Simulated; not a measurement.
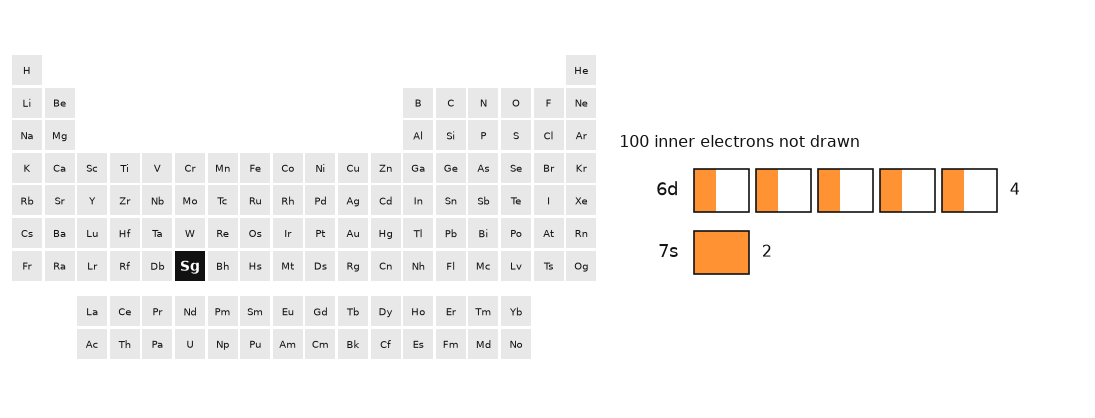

Fig. 1: Left, the place of seaborgium in the periodic table; right, the outer shells as the input fills them: a box for each of the 2l + 1 orbitals, shaded by the share of the shell that is filled, with the electron count at the right.

## Atomic calculation for Sg

- system: Sg, configuration [Rn] 5f14 6d4 7s2.
- method: scalar-relativistic Kohn-Sham, r2SCAN, spin-polarised, spherical densities, finite nucleus (a radial solver)

**Log**
```
1s      1   1.0000       -6095.59924347
2s      1   1.0000       -1209.78783050
2p      1   3.0000        -942.82081478
3s      1   1.0000        -319.57582132
3p      1   3.0000        -247.51750690
3d      1   5.0000        -198.34996669
4s      1   1.0000         -88.49210293
4p      1   3.0000         -65.06167822
4d      1   5.0000         -46.23601206
4f      1   7.0000         -27.98577772
5s      1   1.0000         -21.47906139
5p      1   3.0000         -13.87971050
5d      1   5.0000          -7.21704699
5f      1   7.0000          -1.09849566
6s      1   1.0000          -3.37962602
6p      1   3.0000          -1.53646749
6d      1   4.0000          -0.16570284
7s      1   1.0000          -0.28355555
1s      2   1.0000       -6095.59968957
2s      2   1.0000       -1209.78348725
2p      2   3.0000        -942.81706614
3s      2   1.0000        -319.57575181
3p      2   3.0000        -247.51732497
3d      2   5.0000        -198.34791147
4s      2   1.0000         -88.48971875
4p      2   3.0000         -65.06006463
4d      2   5.0000         -46.23363922
4f      2   7.0000         -27.98336904
5s      2   1.0000         -21.47116557
5p      2   3.0000         -13.87375521
5d      2   5.0000          -7.21268609
5f      2   7.0000          -1.08342312
6s      2   1.0000          -3.35024881
6p      2   3.0000          -1.46074720
6d      2   0.0000          -0.06036126
7s      2   1.0000          -0.20265271
Etot -40459.53458949293
Ekin 51261.628612193104
Encl -105785.78738938368
Eh 14678.774308764827
Exc -614.1501210671762
err 2.390873682502049e-06
it 12
```

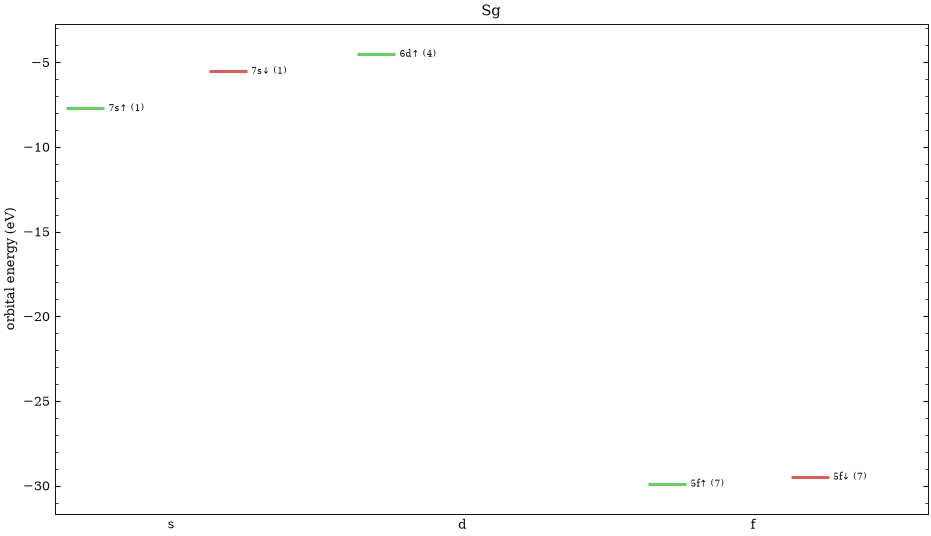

Fig. 2: The outer levels are drawn by angular momentum (occupations in brackets, up spins at the left of each column and down spins at the right). They are the filled levels of this odd run. The highest occupied level is 6d up at −4.51 eV. From the top down the occupied levels run 6d up (−4.51 eV), 7s down (−5.51 eV), 7s up (−7.72 eV), 5f down (−29.5 eV), 5f up (−29.9 eV).

**The input**
```
Z 106
configuration [Rn] 5f14 6d4 7s2
relativity scalar-relativistic
functional r2scan,r2scan
spin polarised
nucleus finite rms 5.9666 fm
c 137.035999084
mesh_end 8
max_iterations 63
```

Energies in input and log are in hartree, lengths in bohr (the nuclear radius in fm).

The run was one of a batch that the task file lists, launched with:
```bash
python <driver script> task.json out
```

**Outcome**

| quantity | value |
| --- | --- |
| outcome | converged |
| total energy | −40459.5346 hartree |
| kinetic energy | 51261.6286 hartree |
| electron–nucleus energy | −105785.7874 hartree |
| Hartree energy | 14678.7743 hartree |
| exchange–correlation energy | −614.150121 hartree |
| radius at density 0.001 e/bohr³ | 4.78 bohr |
| SCF iterations | 12 |
| hardware | 1 thread of Arm Neoverse V2, 108 GiB of memory available, shared host |

**What is odd here**

A numerical setting was moved from its usual value: mesh end rmax = 8. The program ran to the end. Its total energy differs from that of the same run with the usual input (−40459.53810 hartree) by +0.0035 hartree, so this setting spoils the energy.

Cost: of two timed runs behind this, the shorter needed 0.31 s of wall time and the longer 0.33 s, on one thread of Arm Neoverse V2. The machines were shared with other jobs.
